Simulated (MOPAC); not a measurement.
# Si$_{2}$N$_{2}$H$_{8}$S: energy and gradient calculation

- system: Si$_{2}$N$_{2}$H$_{8}$S, multiplicity 3
- method: PM6-DH2X, unrestricted, dispersion DH2X, COSMO solvent toluene (MOPAC 23.2.5)

The geometry is that of the parent species in another charge or spin state. The geometry comes from this level: GFN2-xTB.

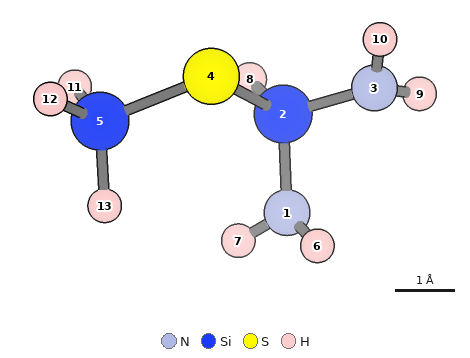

*The structure as given in the input (ball-and-stick view, seen at a tilt; atoms are numbered from 1 in the order of the input).*

Bond lengths as drawn: H–N 1.01 Å, H–Si 1.45 to 1.46 Å, N–Si 1.71 to 1.72 Å and S–Si 2.12 to 2.18 Å.

**Input (calc.mop)**
```
EPS=2.37 UHF PL GRADIENTS TRIPLET 1SCF PM6-DH2X AUX(PRECISION=6) THREADS=1
H8N2SSi2

N
Si 1 r2
N 2 r3 1 a3
S 2 r4 3 a4 1 d4
Si 4 r5 2 a5 3 d5
H 1 r6 2 a6 3 d6
H 1 r7 6 a7 2 d7
H 2 r8 3 a8 1 d8
H 3 r9 2 a9 8 d9
H 3 r10 9 a10 2 d10
H 5 r11 4 a11 2 d11
H 5 r12 11 a12 4 d12
H 5 r13 12 a13 11 d13

r2 1.718150
r3 1.710879
a3 105.904420
r4 2.178012
a4 101.724420
d4 122.156660
r5 2.123272
a5 102.186690
d5 -173.054460
r6 1.008038
a6 117.766850
d6 40.103770
r7 1.006174
a7 110.178960
d7 -141.352920
r8 1.460046
a8 120.470490
d8 -119.855250
r9 1.005572
a9 118.899480
d9 -55.831060
r10 1.006931
a10 111.127290
d10 -142.420590
r11 1.459865
a11 109.557400
d11 -60.805680
r12 1.451478
a12 112.626070
d12 115.276160
r13 1.462270
a13 111.874110
d13 -123.202520
```

Run as:
```bash
mopac calc.mop
```

**Output**
```
MOPAC v23.2.5
PM6-DH2X CALCULATION RESULTS

 *  PM6-DH2X   - CORRECT DISPERSION, HALOGEN AND HYDROGEN BOND TERMS USING PM6-DH2X
 *  TRIPLET    - SPIN STATE DEFINED AS A TRIPLET
 *  UHF        - UNRESTRICTED HARTREE-FOCK CALCULATION
 *  EPS=2.37   - USE COSMO IMPLICIT SOLVATION MODEL
 *  1SCF       - DO 1 SCF AND THEN STOP
 *  THREADS=1  - MULTI-THREADING NOT USED
 *  AUX        - OUTPUT AUXILIARY INFORMATION
 *  GRADIENTS  - ALL GRADIENTS TO BE PRINTED
 *  PL         - MONITOR CONVERGENCE IN DENSITY MATRIX
EPS=2.37 UHF PL GRADIENTS TRIPLET 1SCF PM6-DH2X AUX(PRECISION=6) THREADS=1 SYMMETRY
 H8N2SSi2

  ATOM    CHEMICAL      BOND LENGTH      BOND ANGLE     TWIST ANGLE
 NUMBER    SYMBOL       (ANGSTROMS)      (DEGREES)       (DEGREES)
   (I)                     NA:I           NB:NA:I       NC:NB:NA:I       NA    NB    NC
     1       N          0.00000000       0.0000000       0.0000000        0     0     0
     2      Si          1.71815000  *    0.0000000       0.0000000        1     0     0
     3       N          1.71087900  *  105.9044200  *    0.0000000        2     1     0
     4       S          2.17801200  *  101.7244200  *  122.1566600  *     2     3     1
     5      Si          2.12327200  *  102.1866900  * -173.0544600  *     4     2     3
     6       H          1.00803800  *  117.7668500  *   40.1037700  *     1     2     3
     7       H          1.00617400  *  110.1789600  * -141.3529200  *     1     6     2
     8       H          1.46004600  *  120.4704900  * -119.8552500  *     2     3     1
     9       H          1.00557200  *  118.8994800  *  -55.8310600  *     3     2     8
    10       H          1.00693100  *  111.1272900  * -142.4205900  *     3     9     2
    11       H          1.45986500  *  109.5574000  *  -60.8056800  *     5     4     2
    12       H          1.45147800  *  112.6260700  *  115.2761600  *     5    11     4
    13       H          1.46227000  *  111.8741100  * -123.2025200  *     5    12    11

          CARTESIAN COORDINATES

    NO.       ATOM           X           Y           Z

     1         N          0.0000      0.0000      0.0000
     2        Si          1.7182      0.0000      0.0000
     3         N          2.1870      1.6454      0.0000
     4         S          2.6884     -0.7367     -1.8054
     5        Si          1.9167     -2.7090     -1.9561
     6         H         -0.4696      0.6822     -0.5746
     7         H         -0.4910     -0.8777     -0.0319
     8         H          2.1177     -0.8837      1.0914
     9         H          1.9493      2.2184      0.7914
    10         H          3.0981      1.8810     -0.3581
    11         H          2.2971     -3.4744     -0.7726
    12         H          2.5136     -3.2287     -3.1728
    13         H          0.4579     -2.6598     -2.0429

           Empirical Formula: H8 N2 Si2 S  =    13 atoms

      MOLECULAR POINT GROUP   :   C1

 TRIPLET STATE CALCULATION

          UHF CALCULATION, NO. OF ALPHA ELECTRONS =   17
                           NO. OF BETA  ELECTRONS =   15
 ITERATION   1 PLS= 0.100E+01 0.000E+00 ENERGY     4655.569292 DELTAE 4555.5692920
 ITERATION   2 PLS= 0.340E+00 0.256E+00 ENERGY      152.700914 DELTAE-4502.8683779
 ITERATION   3 PLS= 0.248E-01 0.319E-01 ENERGY      103.171890 DELTAE  -49.5290239
 ITERATION   4 PLS= 0.172E-01 0.229E-01 ENERGY       10.096852 DELTAE  -93.0750382
 ITERATION   5 PLS= 0.649E-01 0.226E-01 ENERGY       29.792931 DELTAE   19.6960788
 ITERATION   6 PLS= 0.636E-01 0.142E-01 ENERGY       20.279900 DELTAE   -9.5130304
 ITERATION   7 PLS= 0.644E-01 0.351E-02 ENERGY     -107.289169 DELTAE -127.5690691
 ITERATION   8 PLS= 0.142E+00 0.269E-01 ENERGY      -43.961202 DELTAE   63.3279665
 ITERATION   9 PLS= 0.107E+00 0.138E-01 ENERGY      -46.010297 DELTAE   -2.0490951
 ITERATION  10 PLS= 0.740E-01 0.353E-02 ENERGY     -121.435937 DELTAE  -75.4256401
[... 365 lines of further cycles ...]
 ITERATION   2 PLS= 0.834E-02 0.300E-02 ENERGY      -32.252632 DELTAE   -0.2343322
 ITERATION   3 PLS= 0.301E-02 0.627E-02 ENERGY      -32.351991 DELTAE   -0.0993593
 ITERATION   4 PLS= 0.124E-02 0.309E-02 ENERGY      -32.404725 DELTAE   -0.0527342
 ITERATION   5 PLS= 0.144E-03 0.669E-03 ENERGY      -32.383649 DELTAE    0.0210759
 ITERATION   6 PLS= 0.925E-04 0.571E-03 ENERGY      -32.384139 DELTAE   -0.0004893
 ITERATION   7 PLS= 0.670E-04 0.530E-03 ENERGY      -32.387549 DELTAE   -0.0034102
 ITERATION   8 PLS= 0.820E-04 0.286E-03 ENERGY      -32.384981 DELTAE    0.0025675
 ITERATION   9 PLS= 0.832E-04 0.230E-03 ENERGY      -32.385036 DELTAE   -0.0000543
 ITERATION  10 PLS= 0.842E-04 0.186E-03 ENERGY      -32.385877 DELTAE   -0.0008413
 ITERATION  11 PLS= 0.878E-04 0.741E-04 ENERGY      -32.385257 DELTAE    0.0006199

          *********************************************
          *                                           *
          *                 WARNING                   *
          *                                           *
          *********************************************

          Dispersion parameters missing for Silicon

          *********************************************
          *                                           *
          *              END OF WARNING               *
          *                                           *
          *********************************************

 -------------------------------------------------------------------------------
 EPS=2.37 UHF PL GRADIENTS TRIPLET 1SCF PM6-DH2X AUX(PRECISION=6) THREADS=1 SYMMETRY
 H8N2SSi2

     1SCF WAS SPECIFIED, SO BFGS WAS NOT USED
     SCF FIELD WAS ACHIEVED

                              PM6-DH2X CALCULATION

          FINAL HEAT OF FORMATION =        -33.11695 KCAL/MOL =    -138.56133 KJ/MOL
          VAN DER WAALS AREA      =        158.21 SQUARE ANGSTROMS

          DIELECTRIC ENERGY       =         -0.22794 EV
          COSMO AREA              =        158.21 SQUARE ANGSTROMS
          COSMO VOLUME            =        161.20 CUBIC ANGSTROMS

          GRADIENT NORM           =         45.18432          =       12.53188 PER ATOM
          IONIZATION POTENTIAL    =          7.902421 EV
          ALPHA SOMO LUMO (EV)    =         -8.428  0.674
          BETA  SOMO LUMO (EV)    =         -7.902 -1.181
          NO. OF ALPHA ELECTRONS  =         17
          NO. OF BETA  ELECTRONS  =         15
          MOLECULAR WEIGHT        =        124.3076         POINT GROUP:  C1

          MOLECULAR DIMENSIONS (Angstroms)

            Atom       Atom       Distance
            H    12    H     9     6.76051
            H     7    H    10     4.19509
            H     8    H     6     3.17507

          SCF CALCULATIONS        =          2

          WALL-CLOCK TIME         =      0.996 SECONDS
          COMPUTATION TIME        =      0.456 SECONDS

          LARGEST ATOMIC GRADIENTS

          Atom     Label                     Cartesian Gradients           Cartesian Coordinates       |Gradient|
                                           X          Y          Z        X          Y          Z

             5      Si                 -14.826    -17.786     -0.772    1.91672   -2.70899   -1.95613     23.168
             3       N                 -16.750     -8.113      0.000    2.18699    1.64539    0.00000     18.612
            12       H                 -10.677      8.504     -5.422    2.51365   -3.22866   -3.17284     14.687
             2      Si                 -13.175      0.000      0.000    1.71815    0.00000    0.00000     13.175
             4       S                   8.428     -7.862     -2.312    2.68845   -0.73668   -1.80543     11.755
            10       H                  -7.562      2.384      7.245    3.09810    1.88100   -0.35815     10.740
             7       H                  -7.761      1.948      7.073   -0.49096   -0.87768   -0.03194     10.680
            13       H                  -6.752      5.011     -4.563    0.45786   -2.65980   -2.04294      9.567
             9       H                  -7.564     -5.451     -0.588    1.94933    2.21841    0.79141      9.341
             8       H                   4.316      8.123      0.029    2.11773   -0.88371    1.09139      9.198

       FINAL  POINT  AND  DERIVATIVES

   PARAMETER     ATOM    TYPE            VALUE        GRADIENT
      1          2 Si    BOND            1.718150    -13.175422  KCAL/ANGSTROM
      2          3  N    BOND            1.710879    -16.750213  KCAL/ANGSTROM
      3          3  N    ANGLE         105.904420     -8.113279  KCAL/RADIAN
      4          4  S    BOND            2.178012      8.427578  KCAL/ANGSTROM
      5          4  S    ANGLE         101.724420     -7.861516  KCAL/RADIAN
      6          4  S    DIHEDRAL      122.156660     -2.311822  KCAL/RADIAN
      7          5 Si    BOND            2.123272    -14.826069  KCAL/ANGSTROM
      8          5 Si    ANGLE         102.186690    -17.785723  KCAL/RADIAN
      9          5 Si    DIHEDRAL     -173.054460     -0.771779  KCAL/RADIAN
     10          6  H    BOND            1.008038     -5.936906  KCAL/ANGSTROM
     11          6  H    ANGLE         117.766850     -4.230661  KCAL/RADIAN
     12          6  H    DIHEDRAL       40.103770     -1.151249  KCAL/RADIAN
     13          7  H    BOND            1.006174     -7.760895  KCAL/ANGSTROM
     14          7  H    ANGLE         110.178960      1.947947  KCAL/RADIAN
     15          7  H    DIHEDRAL     -141.352920      7.073252  KCAL/RADIAN
     16          8  H    BOND            1.460046      4.315974  KCAL/ANGSTROM
     17          8  H    ANGLE         120.470490      8.122579  KCAL/RADIAN
     18          8  H    DIHEDRAL     -119.855250      0.029269  KCAL/RADIAN
     19          9  H    BOND            1.005572     -7.563573  KCAL/ANGSTROM
     20          9  H    ANGLE         118.899480     -5.450664  KCAL/RADIAN
     21          9  H    DIHEDRAL      -55.831060     -0.587952  KCAL/RADIAN
     22         10  H    BOND            1.006931     -7.562158  KCAL/ANGSTROM
     23         10  H    ANGLE         111.127290      2.383588  KCAL/RADIAN
     24         10  H    DIHEDRAL     -142.420590      7.245002  KCAL/RADIAN
     25         11  H    BOND            1.459865     -7.676899  KCAL/ANGSTROM
     26         11  H    ANGLE         109.557400      4.978395  KCAL/RADIAN
     27         11  H    DIHEDRAL      -60.805680     -0.145357  KCAL/RADIAN
     28         12  H    BOND            1.451478    -10.677223  KCAL/ANGSTROM
     29         12  H    ANGLE         112.626070      8.503552  KCAL/RADIAN
     30         12  H    DIHEDRAL      115.276160     -5.421978  KCAL/RADIAN
     31         13  H    BOND            1.462270     -6.751717  KCAL/ANGSTROM
     32         13  H    ANGLE         111.874110      5.011078  KCAL/RADIAN
     33         13  H    DIHEDRAL     -123.202520     -4.563211  KCAL/RADIAN

  ATOM    CHEMICAL      BOND LENGTH      BOND ANGLE     TWIST ANGLE
 NUMBER    SYMBOL       (ANGSTROMS)      (DEGREES)       (DEGREES)
   (I)                     NA:I           NB:NA:I       NC:NB:NA:I       NA    NB    NC
     1       N          0.00000000       0.0000000       0.0000000        0     0     0
     2      Si          1.71815000  *    0.0000000       0.0000000        1     0     0
     3       N          1.71087900  *  105.9044200  *    0.0000000        2     1     0
     4       S          2.17801200  *  101.7244200  *  122.1566600  *     2     3     1
     5      Si          2.12327200  *  102.1866900  * -173.0544600  *     4     2     3
     6       H          1.00803800  *  117.7668500  *   40.1037700  *     1     2     3
     7       H          1.00617400  *  110.1789600  * -141.3529200  *     1     6     2
     8       H          1.46004600  *  120.4704900  * -119.8552500  *     2     3     1
     9       H          1.00557200  *  118.8994800  *  -55.8310600  *     3     2     8
    10       H          1.00693100  *  111.1272900  * -142.4205900  *     3     9     2
    11       H          1.45986500  *  109.5574000  *  -60.8056800  *     5     4     2
    12       H          1.45147800  *  112.6260700  *  115.2761600  *     5    11     4
    13       H          1.46227000  *  111.8741100  * -123.2025200  *     5    12    11

                             CARTESIAN COORDINATES

   1    N        0.000000000     0.000000000     0.000000000
   2   Si        1.718150000     0.000000000     0.000000000
   3    N        2.186988006     1.645386847     0.000000000
   4    S        2.688449854    -0.736676554    -1.805425745
   5   Si        1.916721714    -2.708987214    -1.956125193
   6    H       -0.469619466     0.682243857    -0.574579400
   7    H       -0.490964174    -0.877678867    -0.031939082
   8    H        2.117725192    -0.883706401     1.091392223
   9    H        1.949334742     2.218414421     0.791413528
  10    H        3.098101571     1.880996540    -0.358148271
  11    H        2.297119162    -3.474355276    -0.772606993
  12    H        2.513647443    -3.228662709    -3.172844321
  13    H        0.457860207    -2.659801552    -2.042943544

           Empirical Formula: H8 N2 Si2 S  =    13 atoms

      MOLECULAR POINT GROUP   :   C1

          ALPHA EIGENVALUES
 -31.37069 -30.34833 -29.96518 -18.05497 -16.94235 -16.74518 -16.19684 -13.35410
 -12.30330 -11.71610 -11.37988 -10.32541  -9.84588  -9.47518  -8.89331  -8.60227
  -8.42827   0.67378   0.76933   1.12006   1.34845   1.44094   1.73575   2.03910
   2.20217   2.23728   2.37088   2.69310   2.95815   3.86022   4.15114   4.59584
   4.84406   5.02637   5.21305   6.35305   6.58362   7.27567   7.51853  18.03800
  18.23095  19.14558  20.24606

           BETA EIGENVALUES
 -30.53156 -29.95975 -26.92935 -17.90205 -16.85210 -16.72974 -16.15302 -13.34642
 -12.19977 -11.60535 -11.31124 -10.24375  -9.81244  -8.95837  -7.90242  -1.18087
   0.73427   0.75867   1.22733   1.35234   1.48148   1.79212   1.98003   2.30257
   2.34385   2.47863   2.91156   3.06129   3.98202   4.15670   4.64183   4.86624
   5.03502   5.22363   6.35413   6.58681   7.27821   7.52264  19.70899  19.86137
  20.40328  21.18210  22.84996

              NET ATOMIC CHARGES AND DIPOLE CONTRIBUTIONS

  ATOM NO.   TYPE          CHARGE      No. of ELECS.   s-Pop       p-Pop       d-Pop
    1          N          -0.582408        5.5824     1.50543     4.07698
    2         Si           0.456297        3.5437     1.04523     1.36071     1.13777
    3          N          -0.573058        5.5731     1.50159     4.07147
    4          S          -0.609511        6.6095     1.90235     3.74149     0.96567
    5         Si           0.390567        3.6094     1.18472     1.80457     0.62015
    6          H           0.245642        0.7544     0.75436
    7          H           0.246797        0.7532     0.75320
    8          H           0.013082        0.9869     0.98692
    9          H           0.238172        0.7618     0.76183
   10          H           0.257630        0.7424     0.74237
   11          H          -0.022773        1.0228     1.02277
   12          H          -0.028920        1.0289     1.02892
   13          H          -0.031515        1.0315     1.03151
 DIPOLE           X         Y         Z       TOTAL
 POINT-CHG.    -2.138    -1.649     2.265     3.524
 HYBRID         0.191     0.971    -0.770     1.254
 SUM           -1.947    -0.677     1.495     2.547

          ATOMIC ORBITAL ELECTRON POPULATIONS

     Atom    s        px        py        pz      x^2-y^2     xz        z^2       yz        xy
    1  N   1.50543   1.29949   1.20865   1.56884
    2 Si   1.04523   0.39477   0.43534   0.53060   0.27490   0.22922   0.15896   0.29124   0.18345
    3  N   1.50159   1.33279   1.34520   1.39348
    4  S   1.90235   1.21405   1.30580   1.22164   0.37706   0.04115   0.05972   0.40750   0.08024
    5 Si   1.18472   0.65789   0.44681   0.69986   0.17737   0.06025   0.13066   0.18912   0.06275
    6  H   0.75436
    7  H   0.75320
    8  H   0.98692
    9  H   0.76183
   10  H   0.74237
   11  H   1.02277
   12  H   1.02892
   13  H   1.03151

                    (SZ)    =    1.000000
                    (S**2)  =    2.005290

          ATOMIC ORBITAL SPIN POPULATIONS

    Atom   Total    s     px     py     pz   x^2-y^2  xz     z^2    yz     xy
         Atomic
    1  N  0.0062  0.000  0.001  0.001  0.004
    2 Si  0.0044 -0.005  0.003 -0.000 -0.010  0.001 -0.001  0.019 -0.005  0.002
    3  N  0.0061  0.001  0.003  0.000  0.002
    4  S  1.9506  0.020  0.463  0.156  0.349  0.377  0.040  0.059  0.407  0.079
    5 Si  0.0119 -0.004 -0.004 -0.016 -0.005  0.013  0.000  0.002  0.013  0.012
    6  H -0.0003 -0.000
    7  H -0.0003 -0.000
    8  H  0.0016  0.002
    9  H -0.0003 -0.000
   10  H -0.0001 -0.000
   11  H  0.0133  0.013
   12  H  0.0000  0.000
   13  H  0.0068  0.007

 *                    *
 * JOB ENDED NORMALLY *
 *                    *

 TOTAL JOB TIME:             1.01 SECONDS

 == MOPAC DONE ==
```

**Summary**

- outcome: converged
- heat of formation: −33.12 kcal/mol
- basis functions: 43
- ⟨S²⟩: 2.005
- dipole moment: 2.55 D
- hardware: 1 thread of Arm Neoverse N1, 16 GiB of memory available, shared host
- wall time: 1.3 s
- peak memory: 0.074 GiB

MOPAC's energies along a path are heats of formation.
